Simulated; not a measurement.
## Geometry relaxation of C₃N₆O₃W (part 2 of 2)

Continued. System: C₃N₆O₃W (fac-W(N2)3(CO)3), multiplicity 3. Method: UKS PBE-D4/def2-SVP. The geometry: PBE-D4/def2-SVP start.

Geometry of the input (Å):
```
W  -0.0161  -0.0163  -0.0164
N  0.0017  0.0069  2.1089
N  0.0108  0.0184  3.2359
C  -0.0227  -0.0282  -2.0383
O  -0.0343  -0.0432  -3.2011
N  2.1086  0.0245  0.0210
N  3.2354  0.0457  0.0403
C  -2.0377  -0.0447  -0.0416
O  -3.2002  -0.0689  -0.0640
N  -0.0019  2.1089  0.0157
N  0.0050  3.2359  0.0322
C  -0.0194  -2.0381  -0.0365
O  -0.0293  -3.2009  -0.0561
```

Trajectory as extended XYZ, continued:
```
13
Properties=species:S:1:pos:R:3:forces:R:3 step=6 energy=-19988.10841
W    -0.0341   -0.0363   -0.0346    0.0243  -0.0193   0.0250
N    -0.0055    0.0774    2.1262    0.1074  -0.0620   0.3297
N     0.1905   -0.0248    3.2427   -0.0946   0.0536  -0.3486
C     0.0475   -0.0649   -2.0600   -0.0032   0.0063  -0.0406
O     0.1114   -0.1034   -3.2224    0.0113   0.0000   0.0157
N     2.1253    0.0951    0.0146    0.3225  -0.0599   0.1074
N     3.2408    0.0003    0.2191   -0.3415   0.0512  -0.0952
C    -2.0599   -0.0825    0.0279   -0.0402   0.0061  -0.0033
O    -3.2224   -0.1311    0.0805    0.0155   0.0000   0.0113
N     0.0503    2.2014    0.0694   -0.0819   0.5869  -0.0777
N    -0.1511    3.3031   -0.1247    0.0834  -0.5606   0.0795
C    -0.1049   -2.0377   -0.1227    0.0010  -0.0610   0.0006
O    -0.1877   -3.1967   -0.2158   -0.0041   0.0587  -0.0037
13
Properties=species:S:1:pos:R:3:forces:R:3 step=7 energy=-19988.11706
W    -0.0222   -0.0465   -0.0226   -0.0794  -0.1391  -0.0820
N    -0.0094    0.0720    2.1236    0.0695  -0.0160   0.0662
N     0.1522   -0.0040    3.2451   -0.0483   0.0162  -0.0432
C     0.0741   -0.0689   -2.0549   -0.0148   0.0112   0.0696
O     0.1466   -0.1152   -3.2161    0.0112   0.0154  -0.0140
N     2.1230    0.0896    0.0105    0.0636  -0.0151   0.0695
N     3.2436    0.0215    0.1815   -0.0426   0.0158  -0.0484
C    -2.0550   -0.0864    0.0548    0.0691   0.0124  -0.0145
O    -3.2164   -0.1427    0.1159   -0.0135   0.0148   0.0114
N     0.0740    2.2195    0.0935    0.0045   0.0603   0.0044
N    -0.1727    3.2973   -0.1464   -0.0194   0.0323  -0.0191
C    -0.1163   -2.0411   -0.1343    0.0033   0.0312   0.0030
O    -0.2216   -3.1951   -0.2504   -0.0031  -0.0392  -0.0030
13
Properties=species:S:1:pos:R:3:forces:R:3 step=9 energy=-19987.96793 accepted=F
W     0.0390   -0.1576    0.0380   -0.1586   0.2454  -0.1594
N    -0.0025    0.0076    2.1169   -0.2299   0.1001   2.1761
N    -0.0527    0.0671    3.2653    0.1816  -0.0792  -1.8889
C     0.1951   -0.0715   -2.0073   -0.1229  -0.1840  -0.0969
O     0.3186   -0.0940   -3.1654   -0.0061   0.1272   0.2459
N     2.1166    0.0248    0.0160    2.1695   0.1209  -0.2015
N     3.2647    0.0945   -0.0217   -1.8795  -0.0964   0.1582
C    -2.0082   -0.0896    0.1766   -0.0989  -0.1834  -0.1256
O    -3.1672   -0.1222    0.2889    0.2480   0.1289  -0.0020
N     0.1565    2.3909    0.1780   -2.1661   3.9734  -2.1512
N    -0.3475    3.3274   -0.3225    2.1543  -4.0937   2.1381
C    -0.1566   -2.1215   -0.1759   -0.2796  -0.5795  -0.2883
O    -0.3557   -3.2559   -0.3868    0.1882   0.5202   0.1955
13
Properties=species:S:1:pos:R:3:forces:R:3 step=10 energy=-19988.14538
W     0.0111   -0.1129    0.0104   -0.0893  -0.1147  -0.0911
N     0.0043    0.0345    2.1332    0.0196  -0.0088   0.0430
N     0.0749    0.0320    3.2659   -0.0159   0.0138  -0.0156
C     0.1151   -0.0618   -2.0225    0.0467  -0.0379  -0.0081
O     0.2053   -0.0674   -3.1839   -0.0201   0.0392   0.0308
N     2.1325    0.0522    0.0238    0.0463  -0.0085   0.0209
N     3.2646    0.0584    0.1048   -0.0176   0.0140  -0.0164
C    -2.0229   -0.0795    0.0961   -0.0088  -0.0379   0.0462
O    -3.1851   -0.0953    0.1753    0.0306   0.0395  -0.0192
N     0.0927    2.2813    0.1126   -0.1023   0.4965  -0.0989
N    -0.2758    3.2893   -0.2507    0.1113  -0.4367   0.1086
C    -0.1390   -2.0920   -0.1576    0.0012   0.0479   0.0013
O    -0.2777   -3.2388   -0.3073   -0.0017  -0.0064  -0.0015
13
Properties=species:S:1:pos:R:3:forces:R:3 step=11 energy=-19988.14754
W     0.0286   -0.1547    0.0277   -0.0615  -0.0112  -0.0631
N     0.0112    0.0112    2.1397    0.0187   0.0204   0.5107
N     0.0449    0.0575    3.2766   -0.0119  -0.0109  -0.4812
C     0.1368   -0.0586   -2.0035    0.0491  -0.0364  -0.1946
O     0.2271   -0.0249   -3.1657   -0.0305   0.0270   0.2104
N     2.1395    0.0290    0.0307    0.5120   0.0243   0.0240
N     3.2757    0.0844    0.0752   -0.4846  -0.0148  -0.0167
C    -2.0043   -0.0762    0.1180   -0.1925  -0.0383   0.0464
O    -3.1675   -0.0529    0.1978    0.2092   0.0290  -0.0279
N     0.1091    2.3136    0.1295   -0.6522   1.4937  -0.6459
N    -0.3428    3.2632   -0.3188    0.6588  -1.4577   0.6528
C    -0.1533   -2.1239   -0.1723   -0.0154  -0.0333  -0.0162
O    -0.3050   -3.2675   -0.3349    0.0011   0.0082   0.0013
13
Properties=species:S:1:pos:R:3:forces:R:3 step=12 energy=-19988.16478
W     0.0398   -0.2082    0.0380    0.0816  -0.0042   0.0839
N     0.0093   -0.0076    2.1524    0.0790  -0.0519  -0.0858
N     0.0455    0.0709    3.2831   -0.0175   0.0281   0.0178
C     0.1967   -0.0458   -1.9843   -0.1360  -0.0556  -0.0784
O     0.3104    0.0521   -3.1399    0.0202   0.0042   0.0998
N     2.1535    0.0102    0.0292   -0.0923  -0.0516   0.0747
N     3.2832    0.0980    0.0767    0.0137   0.0271  -0.0166
C    -1.9852   -0.0625    0.1784   -0.0787  -0.0566  -0.1411
O    -3.1426    0.0257    0.2827    0.1058   0.0043   0.0217
N     0.0673    2.3415    0.0890   -0.1833   0.4628  -0.1834
N    -0.4428    3.2134   -0.4189    0.2124  -0.3978   0.2115
C    -0.1814   -2.1747   -0.2015   -0.0135   0.0434  -0.0137
O    -0.3538   -3.3127   -0.3850    0.0088   0.0478   0.0095
13
Properties=species:S:1:pos:R:3:forces:R:3 step=13 energy=-19988.18096
W     0.0489   -0.2388    0.0470   -0.0491  -0.2534  -0.0485
N     0.0285   -0.0179    2.1484    0.0647  -0.0149  -0.0917
N     0.0621    0.0888    3.2765   -0.0132   0.0288   0.0961
C     0.1835   -0.0745   -1.9751   -0.0186   0.0491  -0.1008
O     0.2928    0.0362   -3.1299   -0.0153  -0.0291   0.0979
N     2.1486   -0.0004    0.0480   -0.0936  -0.0153   0.0624
N     3.2753    0.1154    0.0930    0.0963   0.0294  -0.0118
C    -1.9758   -0.0915    0.1648   -0.1059   0.0484  -0.0195
O    -3.1324    0.0094    0.2650    0.1053  -0.0291  -0.0154
N     0.0948    2.4460    0.1171   -0.2882   0.5014  -0.2874
N    -0.4546    3.2654   -0.4308    0.3036  -0.4629   0.3027
C    -0.1950   -2.2015   -0.2156    0.0004   0.1194   0.0022
O    -0.3767   -3.3364   -0.4084    0.0137   0.0282   0.0138
13
Properties=species:S:1:pos:R:3:forces:R:3 step=15 energy=-19988.19548
W     0.0590   -0.3580    0.0560   -0.0553  -0.0926  -0.0454
N     0.0555   -0.0580    2.1509    0.0528   0.0322  -0.0452
N     0.0977    0.1385    3.2674   -0.0219  -0.0223  -0.0587
C     0.1553   -0.1381   -1.9635    0.0132   0.0248   0.0122
O     0.2251    0.0100   -3.1167    0.0016  -0.0215   0.0545
N     2.1510   -0.0401    0.0749   -0.0470   0.0287   0.0476
N     3.2654    0.1651    0.1285   -0.0544  -0.0209  -0.0205
C    -1.9630   -0.1562    0.1361    0.0102   0.0259   0.0094
O    -3.1180   -0.0184    0.1966    0.0558  -0.0214   0.0034
N     0.1198    2.7012    0.1442   -0.4544   0.7528  -0.4535
N    -0.4322    3.5104   -0.4073    0.4775  -0.7695   0.4765
C    -0.2149   -2.3111   -0.2353    0.0294   0.0927   0.0266
O    -0.4006   -3.4452   -0.4318   -0.0075  -0.0087  -0.0067
13
Properties=species:S:1:pos:R:3:forces:R:3 step=16 energy=-19988.19910
W     0.0461   -0.3738    0.0438    0.0604   0.1043   0.0542
N     0.0582   -0.0417    2.1154   -0.0811  -0.0109   0.2184
N     0.0825    0.1553    3.2330    0.0329   0.0132  -0.0784
C     0.1591   -0.1688   -1.9704   -0.0557   0.0051   0.0054
O     0.2476   -0.0317   -3.1220    0.0240   0.0100  -0.1064
N     2.1150   -0.0255    0.0769    0.2180  -0.0073  -0.0741
N     3.2306    0.1804    0.1137   -0.0795   0.0115   0.0301
C    -1.9707   -0.1865    0.1399    0.0076   0.0046  -0.0514
O    -3.1242   -0.0600    0.2194   -0.1069   0.0090   0.0215
N     0.1893    2.8017    0.2146    0.3123  -0.3997   0.3123
N    -0.4074    3.5248   -0.3824   -0.3130   0.3951  -0.3130
C    -0.2211   -2.3197   -0.2432   -0.0189  -0.0843  -0.0169
O    -0.4050   -3.4544   -0.4386   -0.0001  -0.0506  -0.0014
13
Properties=species:S:1:pos:R:3:forces:R:3 step=17 energy=-19988.20216
W     0.0265   -0.3786    0.0308    0.0406  -0.0296   0.0060
N     0.0316   -0.0299    2.1085    0.0013   0.0028   0.0284
N     0.0753    0.2044    3.2169   -0.0045  -0.0047  -0.0019
C     0.1330   -0.1720   -1.9849   -0.0001  -0.0365  -0.0407
O     0.2229   -0.0383   -3.1378   -0.0048   0.0155   0.0085
N     2.0974    0.0047    0.0506    0.0221   0.0165   0.0123
N     3.2015    0.2580    0.1010    0.0085  -0.0091  -0.0052
C    -1.9919   -0.1950    0.1196   -0.0484  -0.0175   0.0147
O    -3.1470   -0.0738    0.1993   -0.0025   0.0100  -0.0075
N     0.2437    2.7677    0.3036   -0.0327  -0.0169  -0.0415
N    -0.3069    3.4767   -0.3595    0.0219   0.0290   0.0285
C    -0.2107   -2.3417   -0.2336   -0.0073  -0.0043  -0.0074
O    -0.3752   -3.4823   -0.4144    0.0061   0.0447   0.0059
13
Properties=species:S:1:pos:R:3:forces:R:3 step=19 energy=-19988.20434
W     0.0260   -0.3679    0.0389    0.0446  -0.0375  -0.0108
N     0.0289   -0.0316    2.1206   -0.0096  -0.0015  -0.0300
N     0.0652    0.1903    3.2316    0.0033   0.0034   0.0372
C     0.1226   -0.1745   -1.9797    0.0205   0.0206   0.0173
O     0.2025   -0.0446   -3.1337   -0.0041  -0.0038  -0.0114
N     2.1021   -0.0072    0.0641   -0.0303   0.0276  -0.0348
N     3.2102    0.2277    0.1085    0.0411  -0.0038   0.0129
C    -1.9952   -0.1891    0.1261   -0.0261  -0.0114  -0.0071
O    -3.1509   -0.0700    0.1998   -0.0025   0.0030   0.0036
N     0.2387    2.7460    0.2425    0.0373  -0.0616   0.0440
N    -0.3122    3.5161   -0.3474   -0.0405   0.0629  -0.0427
C    -0.1909   -2.3275   -0.2409   -0.0426  -0.0040   0.0269
O    -0.3471   -3.4676   -0.4304    0.0089   0.0062  -0.0051
13
Properties=species:S:1:pos:R:3:forces:R:3 step=20 energy=-19988.20433 accepted=F
W     0.0289   -0.3675    0.0388   -0.0034   0.0302   0.0594
N     0.0265   -0.0319    2.1255    0.0027  -0.0029  -0.0163
N     0.0565    0.1878    3.2373    0.0017  -0.0042  -0.0160
C     0.1239   -0.1784   -1.9771    0.0281   0.0176  -0.0103
O     0.2032   -0.0514   -3.1315   -0.0068  -0.0020  -0.0191
N     2.1054   -0.0027    0.0578   -0.0288   0.0290  -0.0203
N     3.2138    0.2327    0.0971    0.0178  -0.0086   0.0103
C    -1.9960   -0.1923    0.1246   -0.0083   0.0054   0.0020
O    -3.1521   -0.0756    0.1978    0.0295  -0.0059  -0.0019
N     0.2400    2.7484    0.2495    0.0403  -0.0707   0.0481
N    -0.3058    3.5160   -0.3481   -0.0441   0.0713  -0.0478
C    -0.1929   -2.3227   -0.2409   -0.0344  -0.0563   0.0193
O    -0.3513   -3.4625   -0.4308    0.0056  -0.0029  -0.0073
13
Properties=species:S:1:pos:R:3:forces:R:3 step=21 energy=-19988.20485
W     0.0278   -0.3697    0.0383    0.0223  -0.0024   0.0038
N     0.0291   -0.0323    2.1209   -0.0052  -0.0039  -0.0177
N     0.0646    0.1896    3.2321    0.0019   0.0008   0.0143
C     0.1258   -0.1735   -1.9794    0.0098   0.0041   0.0025
O     0.2053   -0.0432   -3.1335   -0.0008   0.0011  -0.0057
N     2.1037   -0.0040    0.0605   -0.0245   0.0130  -0.0172
N     3.2119    0.2305    0.1061    0.0255  -0.0006   0.0064
C    -1.9946   -0.1909    0.1252   -0.0119  -0.0064  -0.0016
O    -3.1503   -0.0715    0.1994    0.0072   0.0000   0.0004
N     0.2357    2.7441    0.2431    0.0039  -0.0115   0.0082
N    -0.3112    3.5177   -0.3467   -0.0065   0.0121  -0.0064
C    -0.1952   -2.3285   -0.2385   -0.0246  -0.0083   0.0160
O    -0.3527   -3.4684   -0.4277    0.0028   0.0020  -0.0031
```

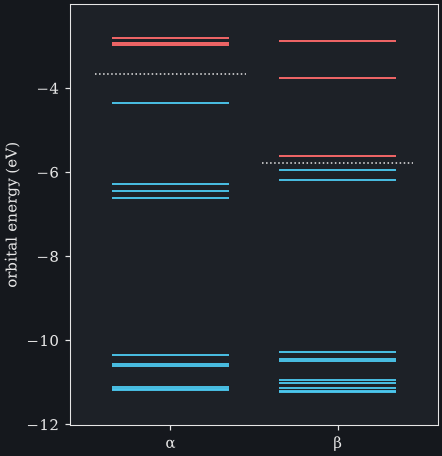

Orbital energies near the frontier for α and β spins; the dotted line parts filled from empty levels, and levels within 0.02 eV of each other stand side by side. α: highest filled −4.36 eV, lowest empty −2.98 eV, 1.38 eV apart; β: highest filled −5.95 eV, lowest empty −5.61 eV, 0.34 eV apart.

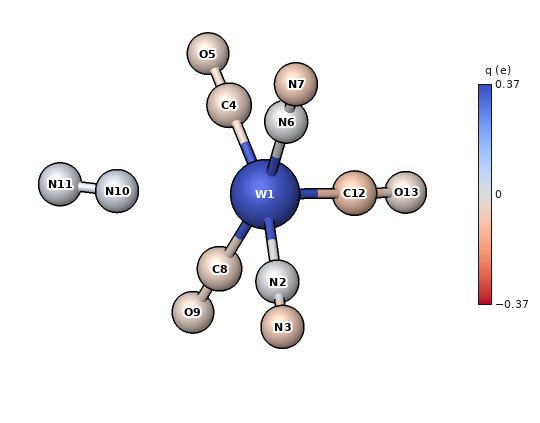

Mulliken charges, as the colour of each atom (ball-and-stick view, seen at a tilt; atoms are numbered from 1 in the order of the input). By element: W +0.35, N −0.07 to +0.03, C −0.09 to −0.04 and O −0.04 to −0.03 e.

Summary:

| quantity | value |
| --- | --- |
| outcome | converged |
| total energy | −19988.2049 eV |
| mean-field energy | −19987.7172 eV |
| dispersion energy | −0.4878 eV |
| ⟨S²⟩ | 2.005 |
| HOMO (either spin) | −4.36 eV |
| LUMO (either spin) | −5.61 eV |
| largest force (length of the vector) at the end | 0.033 eV/Å |
| dipole moment | 0.86 D |
| wall time | 54 s (CPU time 65 s) |
| peak memory | 0.87 GiB |

Hardware: one NVIDIA H100 GPU, with 2 threads of AMD EPYC 7R13. The host and GPU were shared with other jobs. The program was a development build.
